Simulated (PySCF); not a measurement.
Si₄NH₉: NMR shielding calculation

Si₄NH₉, SMILES N[SiH]1[SiH2][SiH2][SiH2]1, computed with GIAO BHandHLYP/3-21G NMR shielding, non-relativistic, gas phase (PySCF 2.14.0).

The geometry comes from this level: GFN2-xTB. It belongs to a series of runs on one base structure; here: BHandHLYP/3-21G; grid level 3; guess huckel. Figures and captions count atoms from 1; the log counts them from 0 in places.

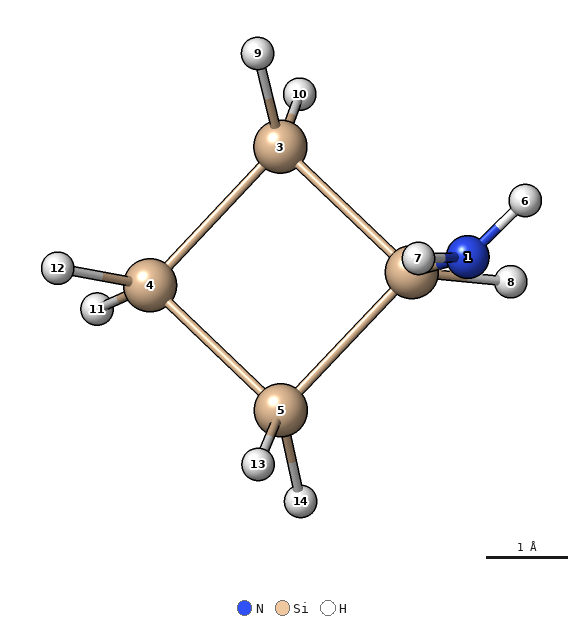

The structure (ball-and-stick view, seen at an oblique angle; atoms are numbered from 1 in the order of the input).

### The input
```
{"job": {"kind": "nmr", "xc": "BHandHLYP", "basis": "3-21G", "pop": true, "grid": 3, "scf": {"guess": "huckel"}}, "charge": 0, "multiplicity": 1}
N      2.114925    -1.383889     0.201897
Si     0.880298    -0.589750    -0.722545
Si     0.379702     1.688920    -0.289952
Si    -1.748906     1.048179     0.487509
Si    -1.260901    -1.212065     0.040233
H      3.081557    -1.208000    -0.021208
H      2.011145    -1.438327     1.201871
H      1.322081    -0.920241    -2.087555
H      1.231909     2.389309     0.686724
H      0.403442     2.612610    -1.433237
H     -2.901173     1.621688    -0.221538
H     -2.042283     1.378950     1.889836
H     -1.333614    -2.126588     1.189933
H     -2.138860    -1.861267    -0.944136
```

The first line tells a small driver script what to run in PySCF; the rest is the geometry in Å.

Hardware: 1 CPU thread, shared host.

Command:
```bash
OMP_NUM_THREADS=1 python <driver script> task.json out
```

### Log
```
final grid: 178896 points
cycle   1  E = -1211.3310902785  dE = -1.034e+00  |g| = 8.944e-01  |ddm| = 4.061e+00
cycle   2  E = -1211.4808712154  dE = -1.498e-01  |g| = 6.532e-01  |ddm| = 2.544e+00
cycle   3  E = -1211.6128057457  dE = -1.319e-01  |g| = 9.150e-02  |ddm| = 1.116e+00
cycle   4  E = -1211.6147566346  dE = -1.951e-03  |g| = 2.786e-02  |ddm| = 1.735e-01
cycle   5  E = -1211.6149939066  dE = -2.373e-04  |g| = 2.179e-03  |ddm| = 4.183e-02
cycle   6  E = -1211.6149968055  dE = -2.899e-06  |g| = 7.429e-04  |ddm| = 7.414e-03
cycle   7  E = -1211.6149971545  dE = -3.490e-07  |g| = 1.395e-04  |ddm| = 2.440e-03
cycle   8  E = -1211.6149971766  dE = -2.213e-08  |g| = 4.214e-05  |ddm| = 7.875e-04
cycle   9  E = -1211.6149971779  dE = -1.309e-09  |g| = 7.989e-06  |ddm| = 1.791e-04
cycle  10  E = -1211.6149971780  dE = -5.048e-11  |g| = 1.826e-06  |ddm| = 3.471e-05
converged SCF energy = -1211.6149971780

GIAO shielding tensors (ppm)
atom      isotropic    diamagn.    paramagn.     s11        s22        s33       span
  0 N      283.994     319.325     -35.332    246.753    262.956    342.272     95.519
  1 Si     456.839     870.034    -413.195    391.974    478.194    500.350    108.377
  2 Si     522.611     874.690    -352.078    463.217    519.727    584.890    121.673
  3 Si     544.907     874.215    -329.308    518.508    531.862    584.351     65.843
  4 Si     516.154     874.379    -358.225    449.238    514.847    584.377    135.139
  5 H       34.551      30.334       4.217     25.458     29.938     48.257     22.799
  6 H       34.818      31.079       3.739     25.355     33.847     45.251     19.896
  7 H       27.835      29.984      -2.149     23.741     26.844     32.920      9.179
  8 H       29.775      30.818      -1.043     26.124     27.098     36.105      9.981
  9 H       29.895      30.866      -0.971     26.167     27.127     36.392     10.226
 10 H       30.154      30.290      -0.136     26.574     26.937     36.949     10.375
 11 H       30.010      30.237      -0.227     26.569     26.786     36.674     10.106
 12 H       29.385      30.209      -0.824     25.440     26.898     35.818     10.377
 13 H       29.553      30.199      -0.647     25.649     26.832     36.178     10.529
```

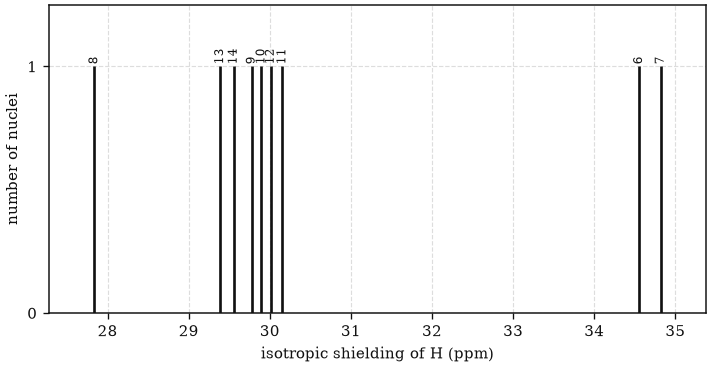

Isotropic shieldings of the hydrogen nuclei in this fixed geometry, labelled by atom number; shielding grows to the right, so chemical shift grows to the left. The least shielded is H8 (27.8 ppm), the most shielded H7 (34.8 ppm).

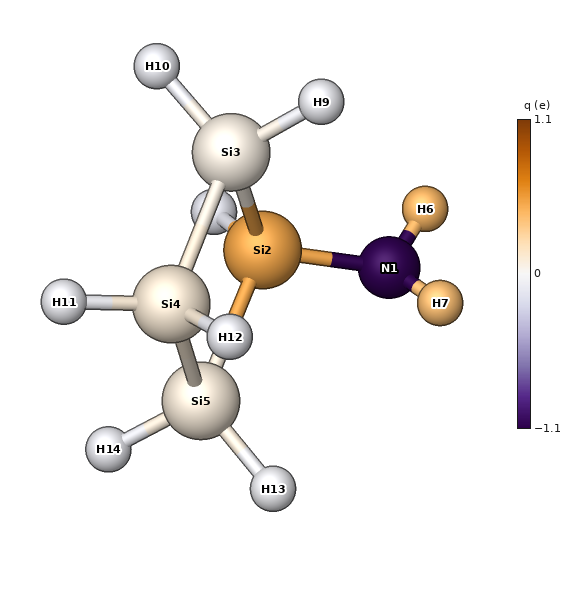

ESP-fitted charges, as the colour of each atom (ball-and-stick view, seen at a tilt; atoms are numbered from 1 in the order of the input). By element: N −1.07, Si +0.06 to +0.51 and H −0.12 to +0.43 e.

### Key numbers

| quantity | value |
| --- | --- |
| outcome | converged |
| total energy | −1211.614997 hartree |
| HOMO | −7.45 eV |
| LUMO | −0.13 eV |
| dipole moment | 1.53 D |
| isotropic shielding, N | 284.0 ppm |
| isotropic shielding, Si | 456.8 to 544.9 ppm |
| isotropic shielding, H | 27.8 to 34.8 ppm |
| wall time | 7.7 s |
| peak memory | 0.55 GiB |

### Notes

Settings chosen away from the usual ones: BHandHLYP/3-21G; grid level 3; guess huckel.

Hardware: one thread of Arm Neoverse V2. The machine was shared with other jobs.
